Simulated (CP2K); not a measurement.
# A CP2K job on C7H6O (benzaldehyde)

Aim: energy and forces of C7H6O (benzaldehyde).

The results are computed with CP2K 2026.2.

2 further runs of the same task are left out: 1 that didn't finish, 1 set aside as unsound or not needed.

### Step 1. The system as given

C7H6O: 14 atoms, total charge 0, spin state singlet. As SMILES, `O=Cc1ccccc1`. The coordinates come from a GFN2-xTB relaxation. This is one conformer, not always the lowest.

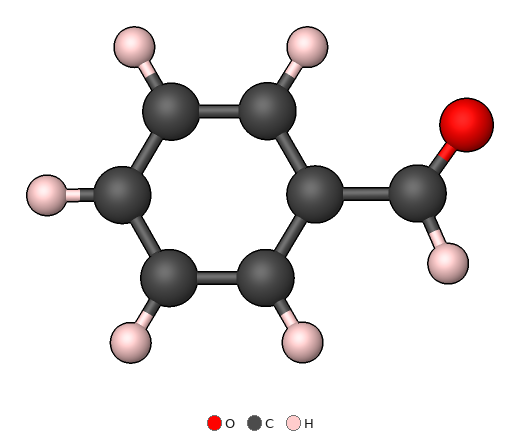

Viewed from a chosen angle; oxygen red, carbon dark grey, hydrogen pink.

### Step 2. The run

File molecule.inp:

```
&FORCE_EVAL
    METHOD QS
    &DFT
        CHARGE 0
        MULTIPLICITY 1
        &QS
            METHOD XTB
            EPS_DEFAULT 1.0E-10
            &XTB
                GFN_TYPE 1
                CHECK_ATOMIC_CHARGES F
            &END XTB
        &END QS
        &POISSON
            PERIODIC NONE
            POISSON_SOLVER ANALYTIC
        &END POISSON
        &SCF
            SCF_GUESS ATOMIC
            EPS_SFC 1.0E-07
            MAX_SCF 30
            &OT ON
                MINIMIZER DIIS
                PRECONDITIONER FULL_ALL
            &END OT
            &OUTER_SCF
                EPS_SCF 1.0E-07
                MAX_SCF 5
            &END OUTER_SCF
        &END SCF
        &PRINT
            &MOMENTS
                PERIODIC F
                REFERENCE COM
                MAX_MOMENT 1
            &END MOMENTS
            &MO_CUBES
                NLUMO 1
                NHOMO -1
                WRITE_CUBE F
            &END MO_CUBES
            &HIRSHFELD OFF
            &END HIRSHFELD
        &END PRINT
    &END DFT
    &SUBSYS
        &CELL
            ABC [angstrom] 19.3 20.7 20.8
            PERIODIC NONE
        &END CELL
        &COORD
            UNIT bohr
            O      2.6214281    -3.2409181     4.3572738
            C      2.3619876    -1.1232910     3.5636077
            C      0.8810659    -0.4132453     1.3294979
            C      0.7365586     2.1035864     0.5635163
            C     -0.6603837     2.7509877    -1.5453424
            C     -1.9237412     0.8974876    -2.9005973
            C     -1.7916682    -1.6103868    -2.1498847
            C     -0.3955197    -2.2673312    -0.0460148
            H      3.2698687     0.5051805     4.5221335
            H      1.7246397     3.5402129     1.6273943
            H     -0.7719531     4.7006370    -2.1374314
            H     -3.0164375     1.4101514    -4.5466055
            H     -2.7771415    -3.0466731    -3.2131391
            H     -0.2587035    -4.2063792     0.5755728
        &END COORD
        &TOPOLOGY
            &CENTER_COORDINATES
            &END CENTER_COORDINATES
        &END TOPOLOGY
    &END SUBSYS
    &PRINT
        &FORCES ON
        &END FORCES
    &END PRINT
&END FORCE_EVAL

&GLOBAL
    PROJECT molecule
    RUN_TYPE ENERGY_FORCE
    PRINT_LEVEL MEDIUM
&END GLOBAL
```

Launch:

```sh
$ OMP_NUM_THREADS=1 cp2k.psmp -i molecule.inp > molecule.out 2>&1
```

The log of the run:

```text
Possible matches for unknown keyword

 EPS_SFC

   keyword EPS_SCF in section %__ROOT__%FORCE_EVAL%DFT%SCF score:  108
   keyword EPS_SCF in section %__ROOT__%FORCE_EVAL%DFT%XAS%SCF score:  108
   keyword EPS_LUMO in section %__ROOT__%FORCE_EVAL%DFT%SCF score:  106
   keyword EPS_DIIS in section %__ROOT__%FORCE_EVAL%DFT%SCF score:  106
   keyword EPS_LUMO in section %__ROOT__%FORCE_EVAL%DFT%XAS%SCF score:  106

 *******************************************************************************
 *   ___                                                                       *
 *  /   \                                                                      *
 * [ABORT]                                                                     *
 *  \___/             found an unknown keyword EPS_SFC in section SCF          *
 *    |                                                                        *
 *  O/|                                                                        *
 * /| |                                                                        *
 * / \                                               input/input_parsing.F:253 *
 *******************************************************************************

 ===== Routine Calling Stack =====

            5 section_vals_parse
            4 section_vals_parse
            3 section_vals_parse
            2 section_vals_parse
            1 read_input

Program received signal SIGABRT: Process abort signal.

Backtrace for this error:
#0  0x4b5d1b76f957 in ???
#1  0x4b5d3c024cac in __pthread_kill_implementation
#2  0x4b5d3bfcbfb7 in raise
#3  0x4b5d3bfb5d37 in abort
#4  0x4b5d1be42d83 in ???
#5  0x4b5d1be44297 in ???
#6  0x4b5d1bfb42b7 in ???
#7  0x4b5d1bfb38f7 in ???
#8  0x4b5d1bfb38f7 in ???
#9  0x4b5d1bfb38f7 in ???
#10  0x4b5d1b889807 in ???
#11  0x4b5d1c0f4e8b in ???
#12  0x4b5d1c0f9d0b in ???
#13  0x4b5d1b810db3 in ???
#14  0x4b5d1b80ef13 in ???
#15  0x4b5d3bfb6573 in __libc_start_call_main
#16  0x4b5d3bfb6657 in __libc_start_main_impl
#17  0x4b5d1b80f06f in ???
#18  0xffffffffffffffff in ???
```

Wall time 0.3 s (1 thread of Arm Neoverse V1, shared host).

### Step 3. Diagnosis

The input was rejected.

The telling line is `\___/             found an unknown keyword EPS_SFC in section SCF`. The fault: the input text is malformed or holds a word that the program doesn't know.
